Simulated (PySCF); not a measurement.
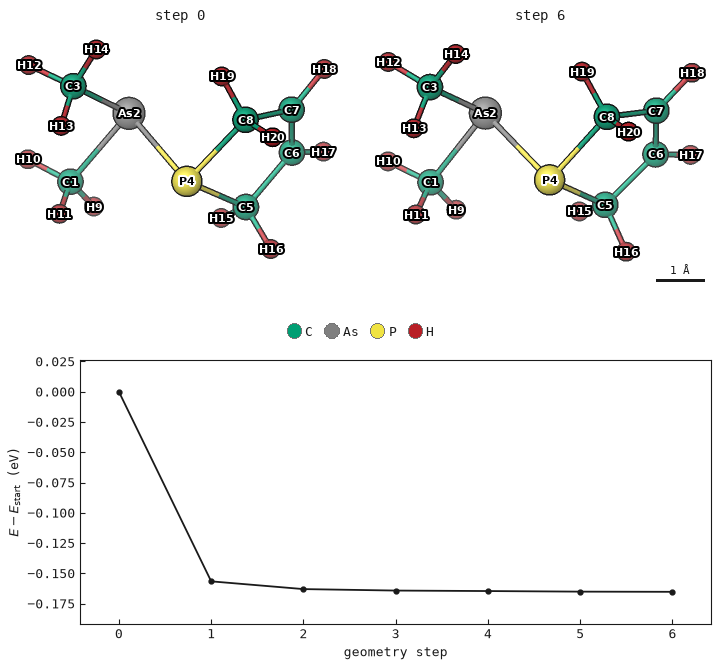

First and last geometry of a relaxation of C$_{6}$H$_{12}$AsP, with the history of the run. A ball-and-stick model, seen from a free direction.

The start comes from GFN2-xTB. Its atoms were then displaced at random by about 0.01 Å.

Method: PBE0-D3(BJ)/def2-SVP geometry optimisation, gas phase (PySCF). 

Q: Read the history and describe the run.

A: It converged. After 6 geometry steps the energy has fallen by 0.165 eV. The largest move after the best rigid fit is that of H18, 0.18 Å. Largest moves by element: H 0.18 Å, C 0.11 Å, As 0.08 Å, P 0.07 Å. Some distances before and after: As2–P4 2.302 → 2.342 Å, C1–As2 2.011 → 1.972 Å, C5–H16 1.072 → 1.106 Å, C1–H10 1.077 → 1.100 Å. Among the angles between lasting bonds that change: C7–C8–H20 108.3° → 111.2°, As2–C1–H11 108.8° → 111.6°, H19–C8–H20 108.1° → 105.9°.

Run time: the PBE0-D3(BJ)/def2-SVP geometry optimisation behind this (20 atoms in its input) took 2.4 min of wall time on one thread of Intel Xeon Platinum 8488C, with a peak memory of 0.88 GiB. The host was shared with other jobs, which can slow a run.
